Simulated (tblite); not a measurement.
# Frequency calculation, with input and output: CH₅B₂FS₂

The run: frequency calculation of CH₅B₂FS₂, SMILES BSBSCF. Method and program: GFN2-xTB harmonic vibrations, gas phase (tblite 0.8.0).

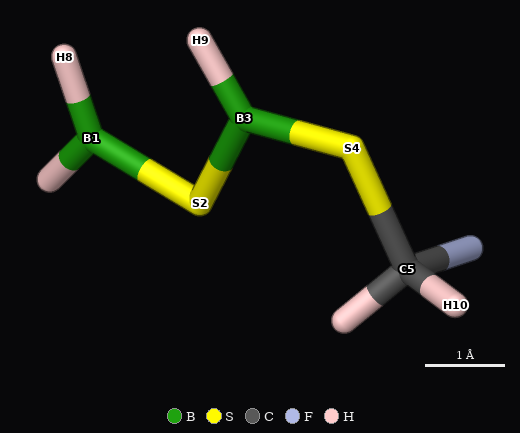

The input geometry (stick view, seen at a tilt; atoms are numbered from 1 in the order of the input).

### Input
```
{"job": {"kind": "ir", "xc": "GFN2-xTB", "basis": "xTB"}, "charge": 0, "multiplicity": 1}
B      2.584822     0.813623    -0.145594
S      0.827503     0.771131    -0.291695
B      0.339027    -0.810881     0.433717
S     -1.340902    -1.352136     0.533981
C     -2.309101    -0.067862    -0.349649
F     -2.267740    -0.272238    -1.689521
H      3.121024     1.766153    -0.551512
H      3.158682    -0.076344     0.343196
H      1.132087    -1.527376     0.899396
H     -3.347279    -0.161610    -0.023937
H     -1.892700     0.920211    -0.144424
```

The first line tells a small driver script what to run in tblite; the rest is the geometry in Å.

Run on 1 CPU thread, shared host.

Run as:
```bash
OMP_NUM_THREADS=1 python <driver script> task.json out
```

### Output
```
mode    cm-1     km/mol
  1      40.4      3.39
  2      62.5      0.90
  3     149.4      4.72
  4     160.6      8.78
  5     227.5      0.57
  6     298.5      2.24
  7     314.6      1.51
  8     371.2      8.47
  9     658.3     44.83
 10     674.6     15.71
 11     698.9      8.52
 12     789.6    133.38
 13     797.0     87.77
 14     820.5     16.42
 15     842.2     46.20
 16     894.0      4.90
 17    1024.5    159.70
 18    1047.2    124.89
 19    1163.5     95.89
 20    1185.3      3.20
 21    1244.9     16.32
 22    1387.6      6.75
 23    2660.9     87.85
 24    2685.2     54.93
 25    2715.0     89.85
 26    2968.0      7.33
 27    2979.3      3.32
```

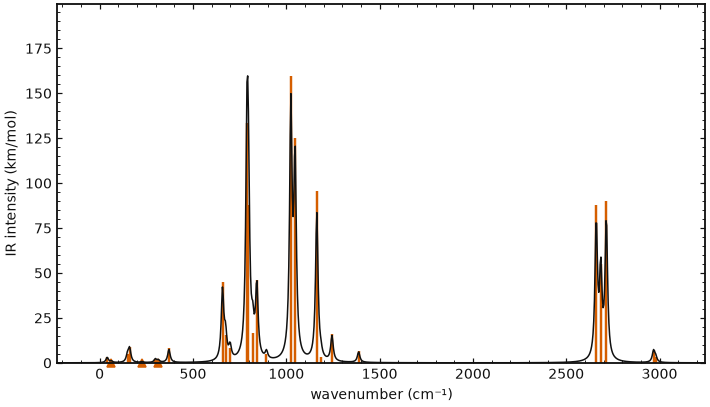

Harmonic infrared spectrum, unscaled: sticks (degenerate modes added up, dark ones marked on the axis) with a Lorentzian envelope of 16 cm⁻¹ full width, scaled to the tallest stick. 27 modes from 40 to 2979 cm⁻¹, none imaginary. The strongest line is at 1024 cm⁻¹ (160 km/mol).

### Key numbers

```tsv
quantity	value
outcome	converged
total energy	−501.4996 eV
zero-point energy	41.2590 kcal/mol
peak memory	0.18 GiB
```

The GFN2-xTB harmonic vibrations run behind this (11 atoms in its input) took 0.3 s (wall time) on one thread of Arm Neoverse V1. The machine was shared with other jobs, which can slow a run.
